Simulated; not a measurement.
# CsN: single-point calculation

System: CsN (P6₃/mmc, 4 atoms in the cell).
Method: DFT PBE, scalar-relativistic, plane waves, PAW, no spin polarisation.

The structure was made by swapping elements on the sites of another compound; it need not be a known phase. It belongs to a series of runs on one base structure; here: hexagonal BN type (P6_3/mmc, No. 194). Figures and captions count atoms from 1; the log counts them from 0 in places.

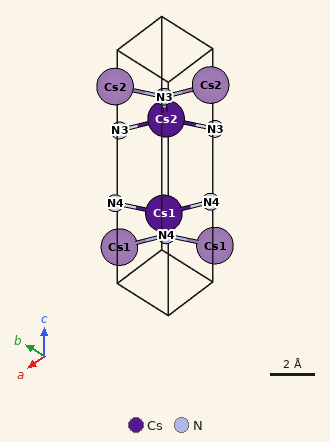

Fig. 1: The structure (ball-and-stick view of the cell of the calculation, seen at an oblique angle; neighbours outside the cell are drawn fainter; atoms are numbered from 1 in the order of the input). Near neighbours in the crystal (not all of them lie inside the picture): Cs has 3 N at 2.51 Å; N has 3 Cs at 2.51 Å.

**Key numbers**

| quantity | value |
| --- | --- |
| outcome | converged |
| space group (tolerance 0.01 Å) | P6₃/mmc (194) |
| electrons treated | 28 |
| free energy | −12101.7078 eV |
| Fermi energy | 1.055 eV |
| gap on the k-point mesh | none (metallic) |
| pressure | 1.21 GPa |
| largest force (length of the vector) | under 0.001 eV/Å |
| hardware | 1 thread of Intel Xeon (Sapphire Rapids), 176 GiB of memory available, shared host |
| wall time | 3.1 s |
| peak memory | 0.43 GiB |

**Input**
```yaml
crystal:
  lattice:
    - [4.3469889597, 0.0, 0.0]
    - [-2.1734944799, 3.7646028691, 0.0]
    - [0.0, 0.0, 11.5640011141]
  atoms:
    - { symbol: Cs, position: [0.3333333333, 0.6666666667, 0.25] }
    - { symbol: Cs, position: [0.6666666667, 0.3333333333, 0.75] }
    - { symbol: "N", position: [0.3333333333, 0.6666666667, 0.75] }
    - { symbol: "N", position: [0.6666666667, 0.3333333333, 0.25] }
basis:
  ecutwfc: 420
kpoints:
  mp_grid: { grid: [6, 6, 2] }
hamiltonian:
  xc: pbe
scf:
  occupations: { method: gaussian, width: 0.1 }
  lower_state_search: "off"
output:
  forces: true
  stress: true
  eigenvalues: true
```

Command:
```bash
dft run input.yaml --threads 1 --pin off --max-ram 2560MiB --backend cpu --events-out ev --progress --plain --runs-dir out
```

**What the program printed**
```
Engine: dft, x86_64-unknown-linux-gnu
Pseudopotentials: kind: paw
Pseudopotential: Cs, paw, valence charge 9, recommended cutoff 420 eV (normal), Cs.paw
Pseudopotential: N, paw, valence charge 5, recommended cutoff 420 eV (normal), N.paw
Functional definition: PBE
  parameter kappa = 0.804
  parameter beta = 0.06672455060314922
  exchange = pbe_x(kappa = kappa, mu = beta*pi^2/3)
  correlation = pbe_c(beta = beta)
Crystal: 4 atoms, lattice volume = 189.241 Å³
Basis set: ecut = 420 eV, 3681 PW (Γ), exchange–correlation on 60×60×160 points (8 copies of the dense FFT grid, shifted against one another)
Bands: 18, of which v1, the nominal top of the filled ones, is band 14 counted from 1 (13 counted from 0)
Symmetry: 24 space group operations
Space group: P63/mmc (ITA 194), of the structure as read, at distance tolerance 5.7e-5 Å
k-points: 14 of 72
Non-local potential: Cs, projectors of the file, l = 0: 3, l = 1: 2, l = 2: 2, l = 3: 2
Non-local potential: N, projectors of the file, l = 0: 2, l = 1: 2, l = 2: 1
PAW form: soft (Blöchl's): semilocal exchange-correlation on the pseudo side does not see the compensation charge
PAW one-centre angular grid: Cs, 194 points (default); XC on 64 Gauss nodes
PAW one-centre angular grid: N, 110 points (default); XC on 64 Gauss nodes
Initial density: superposition of atomic densities (neutral atoms: chi_scale 0, normalization atom), corrected by the library's trained network
Initial wavefunctions: pseudopotential atomic-orbital guess
Functional: x = pbe(κ = 0.804, μ = 0.2195149727645171), c = pbe(β = 0.06672455060314922)
SCF iter   1: F=—  HF=-12101.685456 eV  |F-HF|=—  |Δ(HF+E_count)|=         —  Δρ=5.30e-3  dr2=5.12e-2  ethr=1.77e-3  ⟨swp⟩=6.1  Hψ=1436  notcnv=0
preconditioner: auto → LDOS  [metal: Δε(μ)=0.053 eV  Ē_g=8.136 eV  σ=0.100 eV  W_gap=0.29  n_scr=24 (ndim 8)  ℏωp=13.2 eV  f_vac=0.375  D(μ)=4.67/eV (n_scr^D=36)  β→1.0]
SCF iter   2: F=—  HF=-12101.708877 eV  |F-HF|=—  |Δ(HF+E_count)|=   2.34e-2  Δρ=3.67e-3  dr2=9.73e-3  ethr=1.83e-4  ⟨swp⟩=3.4  Hψ=609  notcnv=0
SCF iter   3: F=—  HF=-12101.707738 eV  |F-HF|=—  |Δ(HF+E_count)|=   1.14e-3  Δρ=7.45e-4  dr2=7.78e-4  ethr=3.48e-5  ⟨swp⟩=2.3  Hψ=426  notcnv=0
SCF iter   4: F=—  HF=-12101.707693 eV  |F-HF|=—  |Δ(HF+E_count)|=   4.44e-5  Δρ=1.66e-4  dr2=5.72e-5  ethr=2.78e-6  ⟨swp⟩=2.2  Hψ=345  notcnv=0
SCF iter   5: F=—  HF=-12101.707766 eV  |F-HF|=—  |Δ(HF+E_count)|=   7.26e-5  Δρ=3.95e-5  dr2=4.28e-6  ethr=2.04e-7  ⟨swp⟩=2.3  Hψ=446  notcnv=0
SCF iter   6: F=—  HF=-12101.707766 eV  |F-HF|=—  |Δ(HF+E_count)|=   5.79e-7  Δρ=9.61e-6  dr2=2.46e-7  ethr=1.53e-8  ⟨swp⟩=2.0  Hψ=331  notcnv=0
SCF iter   7: F=-12101.707766 eV  HF=-12101.707766 eV  |F-HF|=2.82e-9  |Δ(HF+E_count)|=   3.23e-8  Δρ=2.00e-6  dr2=8.51e-9  ethr=3.57e-10  ⟨swp⟩=5.6  Hψ=1142  notcnv=0
SCF 1 converged in 7 iterations: F = -12101.707766 eV  dr2 = 8.51e-9
  greatest PAW one-centre occupation: 0.931 electrons in one spin orbital (limit 2), on the Cs atom at site 1 (counted from 0), in its partial waves of l = 0
```

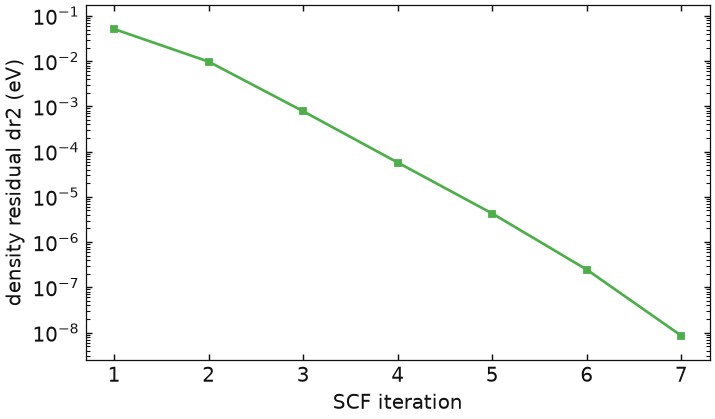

Fig. 2: Convergence of the self-consistent field: density residual dr2 against the SCF iteration. The residual falls at every step.

```
SCF converged after 7 iterations
Free energy (F): -12101.707766 eV
Harris-Foulkes:  -12101.707766 eV  (|F-HF|=2.82e-9)
Internal energy: -12101.681920 eV  (E = F + TS)
E sigma→0 (E₀):  -12101.694843 eV
Entropy (-TS):   -0.025846 eV (-6.461 meV/atom)
Fermi energy:    1.055117 eV
--- Per-component energies (eV) ---
  E_band       = -188.637530
  E_kinetic    = 535.492380
  E_local      = -1691.963139  (includes V_loc(G=0)·N_el)
  E_nonlocal   = 155.964515
  E_hartree    = 645.275390
  E_xc         = -465.793209
  E_vxc        = -401.740125  (∫ρ·V_xc dr)
  E_paw        = -10385.763641  (= ΣΔE_a)
  E_vpaw       = -76.941032  (= ΣTr[D̂ρ^β])
  E_aug_tail   = 0.000165  (compensation charges beyond the density's cutoff)
  E_ewald      = -894.894381
  E_smearing   = -0.025846  (= −TS)
  E_closure    = -0.000000  (closes the sum)
  Σ components = -12101.707766   (vs F -12101.707766, Δ=0.00e0)
--- Forces (eV/Å), atoms counted from 1 ---
  atom   1  Cs    -0.00000000     0.00000000     0.00000000
  atom   2  Cs     0.00000000    -0.00000000    -0.00000000
  atom   3  N      0.00000000     0.00000000    -0.00000000
  atom   4  N     -0.00000000    -0.00000000     0.00000000
  max |Σ_I F_I| component: 5.67e-17 eV/Å
--- Stress (GPa, compression-positive) ---
        1.877482       0.000000      -0.000000
        0.000000       1.877482       0.000000
       -0.000000       0.000000      -0.132102
  P = ⅓ Tr σ = 1.2076 GPa (12.076 kbar)
--- Band table (eV; the first three rows and the last of 14) ---
  k-point 0: bands = ["-19.4896", "-19.4889", "-10.2239", "-10.2238", "-6.4021", "-6.3586", "-6.1975", "-6.1975", "-6.1964", "-6.1964", "0.4906", "0.4906", "0.4937", "0.4937", "1.2246", "1.2843", "3.5438", "5.2810"]
  k-point 1: bands = ["-19.4893", "-19.4893", "-10.2239", "-10.2239", "-6.3805", "-6.3805", "-6.1970", "-6.1970", "-6.1970", "-6.1970", "0.4920", "0.4920", "0.4920", "0.4920", "1.2499", "1.2499", "4.1140", "4.1140"]
  k-point 2: bands = ["-19.4427", "-19.4420", "-10.5874", "-10.5874", "-6.3447", "-6.3079", "-6.3065", "-6.3064", "-5.8501", "-5.8488", "0.4968", "0.5049", "0.8346", "0.8374", "1.0662", "1.1179", "3.8738", "5.4529"]
  k-point 13: bands = ["-19.2680", "-19.2680", "-11.5417", "-11.5417", "-7.0497", "-7.0497", "-6.1214", "-6.1214", "-4.4560", "-4.4560", "0.5514", "0.5514", "0.5766", "0.5766", "2.6017", "2.6017", "5.8829", "5.8829"]
```
